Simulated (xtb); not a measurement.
# C2H6BFS (SMILES CSB(C)F) at GFN2-xTB

Wanted: a geometry optimisation of C2H6BFS. 

The calculation is run with xtb 6.7.1 later snapshot.

1 further run of the same task is left out (set aside as unsound or not needed).

## (1) The structure to begin with

C2H6BFS has 11 atoms, charge 0, and is taken as a singlet. As SMILES, `CSB(C)F`. Geometry: relaxed at PBE0-D4/def2-TZVP. This is a higher conformer, about 7 kJ/mol above the lowest found by a separate search. The run starts from this shape.

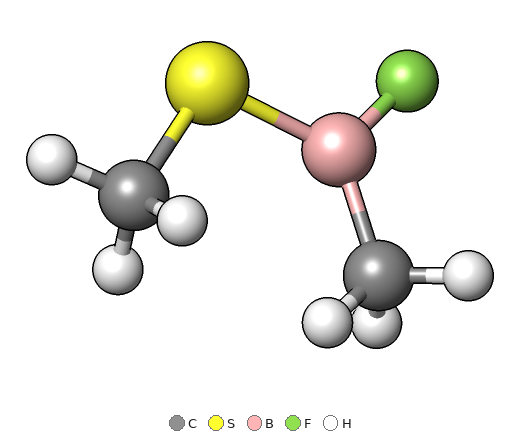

The structure, seen from a chosen angle (carbon grey, sulfur yellow, boron pink, fluorine green, hydrogen white).

## (2) A geometry optimisation at GFN2-xTB

File struc.xyz:

```xyz
11
start
C     -0.36860     1.34780     1.12670
S     -0.53000     1.47090    -0.67020
B     -0.02020    -0.14940    -1.26140
C      0.44190    -1.37050    -0.40670
F     -0.07230    -0.28610    -2.58930
H     -0.69770     2.30260     1.53510
H      0.66720     1.17990     1.41730
H     -1.00270     0.55790     1.52540
H      1.34260    -1.80910    -0.84640
H      0.63520    -1.15360     0.64300
H     -0.33000    -2.14740    -0.45280
```

The run is started by

```bash
$ xtb struc.xyz --gfn 2 -o vtight > xtb.out
```

The program printed:

```text
* xtb version 6.7.1
[...]
          :  # basis functions                  32          :
[...]
          :  # electrons                        30          :
[...]
          :  Hamiltonian                  GFN2-xTB          :
[...]
          :  net charge                          0          :
          :  unpaired electrons                  0          :
[...]
   *** convergence criteria satisfied after 12 iterations ***
[...]
   *** GEOMETRY OPTIMIZATION CONVERGED AFTER 36 ITERATIONS ***
[...]
   *** convergence criteria satisfied after 3 iterations ***
[...]
         ::                     SUMMARY                     ::
         :::::::::::::::::::::::::::::::::::::::::::::::::::::
         :: total energy             -16.611487942720 Eh    ::
         :: gradient norm              0.000076756446 Eh/a0 ::
         :: HOMO-LUMO gap              4.404842469665 eV    ::
         ::.................................................::
         :: SCC energy               -16.759012560729 Eh    ::
         :: -> isotropic ES            0.044049907624 Eh    ::
         :: -> anisotropic ES          0.001426107231 Eh    ::
         :: -> anisotropic XC          0.004819087780 Eh    ::
         :: -> dispersion             -0.005733585447 Eh    ::
         :: repulsion energy           0.147524618008 Eh    ::
         :: add. restraining           0.000000000000 Eh    ::
         :: total charge              -0.000000000000 e     ::
         :::::::::::::::::::::::::::::::::::::::::::::::::::::
[...]
        15        2.0000           -0.3883445             -10.5674 (HOMO)
        16                         -0.2264695              -6.1625 (LUMO)
[...]
     #   Z          covCN         q      C6AA      α(0)
     1   6          3.744    -0.065    21.828     6.665
     2  16          1.885    -0.209   149.955    20.611
     3   5          2.520     0.408    16.941     7.135
     4   6          3.675    -0.199    24.677     7.118
     5   9          0.736    -0.275    12.048     4.099
     6   1          0.925     0.072     2.065     2.247
     7   1          0.925     0.059     2.211     2.325
     8   1          0.925     0.059     2.211     2.325
     9   1          0.925     0.051     2.313     2.378
    10   1          0.925     0.050     2.321     2.382
    11   1          0.925     0.050     2.320     2.382
[...]
     #   Z sym  total        # sym  WBO       # sym  WBO       # sym  WBO
 ---------------------------------------------------------------------------
     1   6      3.975 --     2      1.001     6      0.984     8      0.984
                             7      0.984
     2  16      2.306 --     3      1.199     1      1.001
     3   5      3.359 --     2      1.199     5      1.071     4      1.027
     4   6      3.982 --     3      1.027     9      0.983    11      0.965
                            10      0.965
     5   9      1.159 --     3      1.071
     6   1      0.995 --     1      0.984
     7   1      0.997 --     1      0.984
     8   1      0.997 --     1      0.984
     9   1      0.997 --     4      0.983
    10   1      0.998 --     4      0.965
    11   1      0.998 --     4      0.965
[...]
molecular dipole:
                 x           y           z       tot (Debye)
 q only:        0.039      -0.211       1.124
   full:        0.157      -0.554       1.228       3.446
molecular quadrupole (traceless):
[...]
          | TOTAL ENERGY              -16.611487942720 Eh   |
          | GRADIENT NORM               0.000076756446 Eh/α |
          | HOMO-LUMO GAP               4.404842469665 eV   |
           -------------------------------------------------
[...]
```

Standard error:

```text
normal termination of xtb
```

It also wrote xtbopt.xyz:

```text
11
 energy: -16.611487942720 gnorm: 0.000076756446 xtb: 6.7.1
C           -0.47910018793460        1.25807065834549        1.11922387959202
S           -0.50307468148508        1.48930546835758       -0.69362454881535
B            0.07757199020506       -0.08882403488528       -1.30339862716119
C            0.48466065543820       -1.31611978325303       -0.39217985185995
F            0.16135214084740       -0.20481594139428       -2.62344975966144
H           -0.81847592664902        2.19138585512595        1.55454981237462
H            0.53143877301934        1.04063411429806        1.44779223359222
H           -1.15191784812568        0.45322857912472        1.39492188019868
H            0.80353740028840       -2.15948193663895       -0.99927471462806
H            1.30157864845536       -1.06825965187787        0.28410326148915
H           -0.34217096405937       -1.65212332720242        0.23203643487936
```

Wall time 0.13 s (1 thread of Arm Neoverse V2, shared host).

The path in brief:

| step | energy from the first frame kept (eV) |
| --- | --- |
| 0 | 0.0000 |
| 2 | -0.0146 |
| 4 | -0.0149 |
| 6 | -0.0156 |
| 8 | -0.0178 |
| 10 | -0.0099 |
| 12 | -0.0214 |
| 14 | -0.0232 |
| 16 | -0.0247 |
| 18 | 0.1021 |
| 20 | -0.0287 |
| 22 | -0.0297 |
| 24 | -0.0301 |
| 26 | -0.0305 |
| 28 | -0.0308 |
| 30 | -0.0310 |
| 32 | -0.0310 |
| 34 | -0.0310 |
| 35 | -0.0311 |

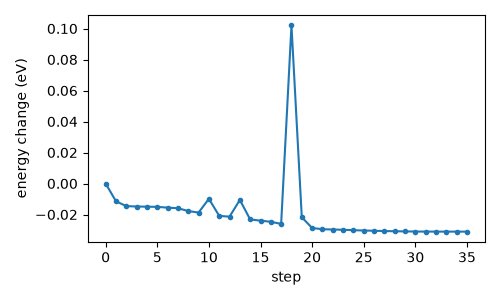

Energy along the run.

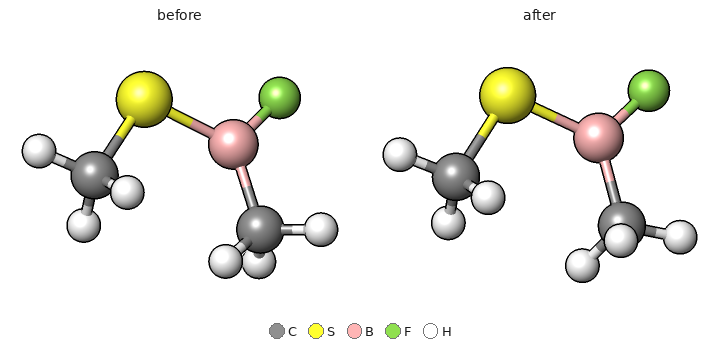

Before and after, at one scale.

After the run. Bond lengths: C1–S2 1.828 Å, S2–B3 1.789 Å, B3–C4 1.582 Å, B3–F5 1.328 Å, C1–H6 1.084 Å, C1–H7 1.085 Å, C1–H8 1.085 Å, C4–H9 1.087 Å, C4–H10 1.089 Å, C4–H11 1.089 Å. Some angles: C1–S2–B3 102.8°, S2–B3–C4 124.9°, S2–B3–F5 115.9°, C4–B3–F5 119.3°, S2–C1–H6 106.6°, S2–C1–H7 109.8°, S2–C1–H8 109.7°, B3–C4–H9 110.8°, B3–C4–H10 112.0°, B3–C4–H11 112.0°.

## (3) Results

At GFN2-xTB:

```
                      quantity          value
       total energy at the end   -16.61149 Eh
                 dipole moment         3.45 D
                   HOMO energy      -10.57 eV
                   LUMO energy       -6.16 eV
                 HOMO–LUMO gap        4.40 eV
             dispersion energy  -15.05 kJ/mol
mean polarisability (D4 model)     59.7 bohr³
```

In words: At the final geometry: Bond lengths: C1–S2 1.828 Å, S2–B3 1.789 Å, B3–C4 1.582 Å, B3–F5 1.328 Å, C1–H6 1.084 Å, C1–H7 1.085 Å, C1–H8 1.085 Å, C4–H9 1.087 Å, C4–H10 1.089 Å, C4–H11 1.089 Å. Some angles: C1–S2–B3 102.8°, S2–B3–C4 124.9°, S2–B3–F5 115.9°, C4–B3–F5 119.3°, S2–C1–H6 106.6°, S2–C1–H7 109.8°, S2–C1–H8 109.7°, B3–C4–H9 110.8°, B3–C4–H10 112.0°, B3–C4–H11 112.0°. The optimisation took 36 steps and changed the energy by -0.031 eV.
